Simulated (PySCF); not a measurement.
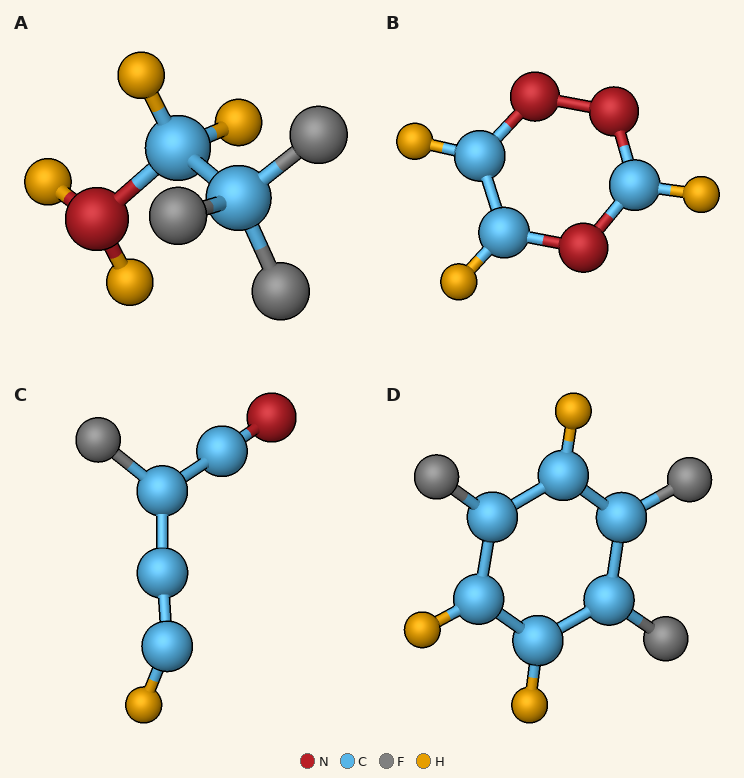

The picture comes from a calculation with PySCF.

```xyz
10
charge 0, multiplicity 1
N    -1.3556   -0.0559   -0.3345
C    -0.0979    0.5588   -0.0061
C     0.9140   -0.4880    0.3984
F     1.0673   -1.4019   -0.5717
F     2.1082    0.0764    0.6112
F     0.5685   -1.1354    1.5068
H    -2.0818    0.6431   -0.4556
H    -1.2855   -0.5785   -1.2043
H     0.3843    1.1578   -0.8064
H    -0.2215    1.2236    0.8622
```

Which panel shows the molecule in this file?

A. The file holds C2H4F3N, `NCC(F)(F)F`.

Timing: 4 timed runs behind this (inputs of 7 to 12 atoms) took 20 to 64 s of wall time each, on one thread (processor not recorded).
